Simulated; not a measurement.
A series of calculations on CH$_{4}$MgO and related structures

**1. Relaxation**

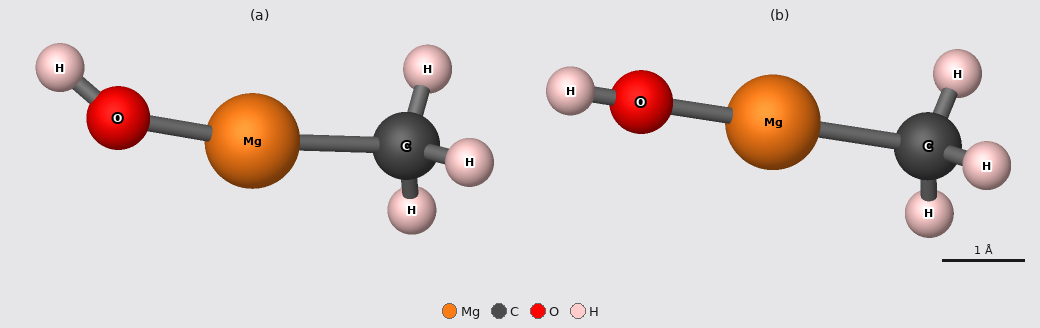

The structure of CH₄MgO before (left) and after (right) a relaxation, at one scale.

The picture is a ball-and-stick view, seen at a tilt.

It is one of the separated products of a reaction.

Level of theory: RKS PBE0-D4/def2-TZVP.

Input
```yaml
crystal:
  periodic: [false, false, false]
  atoms:
    - {symbol: Mg, position_ang: [-0.468667, 0.211994, -0.981590]}
    - {symbol: C, position_ang: [-0.441310, -1.862011, -0.883339]}
    - {symbol: O, position_ang: [-0.598094, 1.976665, -1.285815]}
    - {symbol: H, position_ang: [-0.860210, -2.327159, -1.780933]}
    - {symbol: H, position_ang: [-1.019168, -2.231562, -0.029709]}
    - {symbol: H, position_ang: [0.577892, -2.245393, -0.767662]}
    - {symbol: H, position_ang: [-0.884227, 2.647217, -1.894650]}
basis:
  gaussian: {orbitals: def2-TZVP}
hamiltonian: {xc: pbe0, dispersion: d4}
relax: {f_tol: 0.005, max_steps: 200}
```

Launched with:
```bash
dft run in.yaml --threads 4 --pin off --events-out ev --progress --plain --max-ram 9574MiB
```

### What changed between the two?

Over 11 accepted moves (15 points after the start) the energy falls by 0.032 eV. The largest force component goes from 0.24 to 0.00018 eV/Å. The line search rejected the trial steps at points 2, 7, 9, 11 of the run, counted from 0. The forces were under the threshold at step 8 (counted from 0), but the run went on from there. The largest move after the best rigid fit is that of H7, 0.35 Å. Largest moves by element: H 0.35 Å, Mg 0.25 Å, O 0.22 Å, C 0.02 Å. Near-neighbour distances that change, for instance: Mg1–O3 1.795 → 1.764 Å. Bond angles that change, for instance: Mg1–O3–H7 145.5° → 179.8°, C2–Mg1–O3 172.2° → 180.0°. Cost: 12 s on 4 threads of Intel Xeon Platinum 8375C @ 2.90GHz (shared host).

**2. Relaxation**

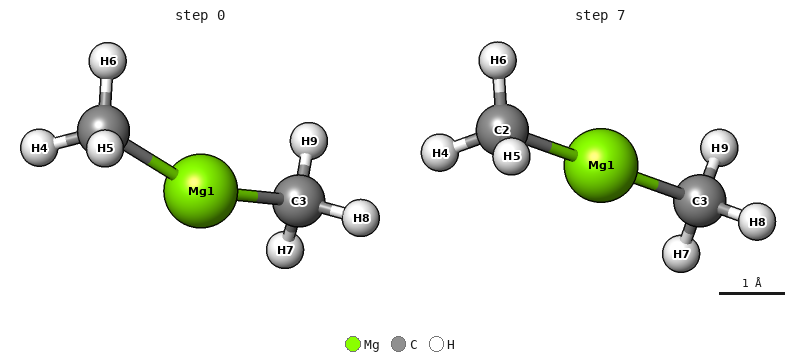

The structure of C2H6Mg before (left) and after (right) a relaxation, at one scale.

A ball-and-stick model, seen from a free direction.



Level of theory: RKS PBE0-D4/def2-TZVP. (force threshold 0.005 eV/Å; at most 200 steps)

**What changed between the two?**

The atom that moves furthest after the best rigid fit is Mg1 (0.43 Å). Largest moves by element: Mg 0.43 Å, H 0.23 Å, C 0.02 Å. Near-neighbour distances that change, for instance: Mg1–C2 2.107 → 2.087 Å. Among the angles between lasting bonds that change: C2–Mg1–C3 156.9° → 180.0°. After 7 geometry steps the energy has fallen by 8.40 kJ/mol. The largest force component goes from 0.49 to under 0.0001 eV/Å. Cost: 7.5 s on 4 threads of Intel Xeon Platinum 8375C @ 2.90GHz, with other jobs on the host.

**3. Reaction**

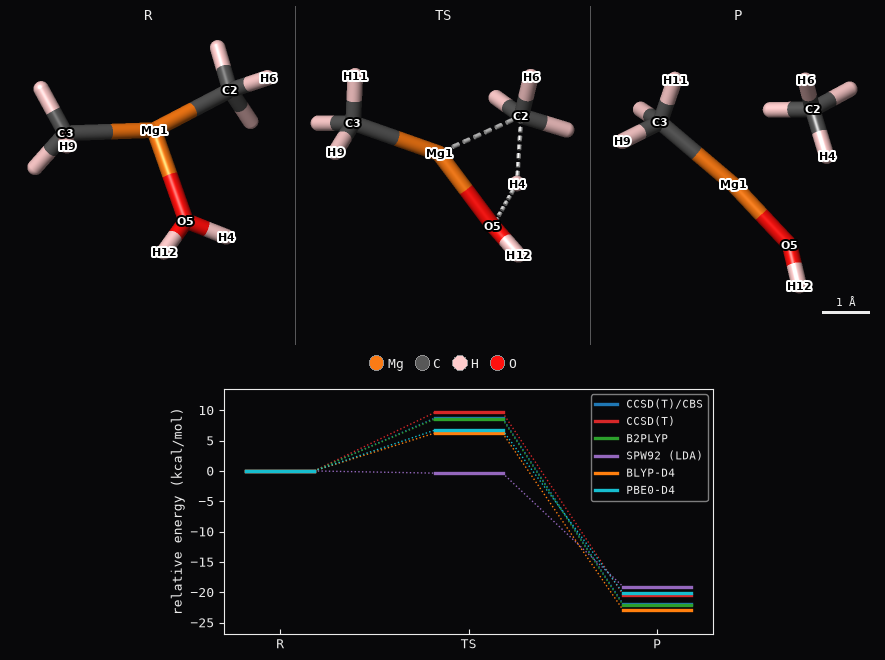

A reaction step of C$_{2}$H$_{8}$MgO, with its energy diagram. Style: stick. Shown at a tilt. Dashed sticks mark bonds that form or break.

Stationary points at PBE0-D4/def2-TZVP, single-point energies with CCSD(T)/CBS, CCSD(T), B2PLYP, SPW92 (LDA), BLYP-D4, PBE0-D4 (def2-TZVPP where no basis is named). The energies are electronic, without zero-point or thermal terms, and both ends are the minima reached downhill from the saddle, with any fragments still in contact. CCSD(T)/CBS stands for a frozen-core estimate: MP2 correlation extrapolated from def2-TZVPP and def2-QZVPP, CCSD(T) minus MP2 from the smaller set.

Describe the step and its energetics.

Counted by bonded pieces, R holds C₂H₈MgO and P holds CH₄ + CH₄MgO. From R over the saddle to P, a bond forms: C–H (3.37 → 1.55 → 1.10 Å). Bonds break: C–Mg (2.11 → 2.23 → 2.82 Å), H–O (0.96 → 1.14 → 2.41 Å). Bonds that stay but change much: Mg–O (2.12 → 1.96 → 1.80 Å). The saddle has one imaginary mode, 889i cm⁻¹. With CCSD(T)/CBS the barrier is 8.7 kcal/mol from R and 30.7 kcal/mol from P, and P lies 22.0 kcal/mol below R.

```
      level  barrier from R (kcal/mol)  barrier from P (kcal/mol)  P less R (kcal/mol)
CCSD(T)/CBS                        8.7                       30.7                −22.0
    CCSD(T)                        9.6                       30.1                −20.4
     B2PLYP                        8.5                       30.7                −22.1
SPW92 (LDA)                       −0.4                       18.7                −19.1
    BLYP-D4                        6.2                       29.2                −23.0
    PBE0-D4                        6.7                       26.9                −20.2
```

Against CCSD(T)/CBS, B2PLYP comes closest on the barrier from R (−0.2 kcal/mol) and SPW92 (LDA) misses most (−9.1 kcal/mol).
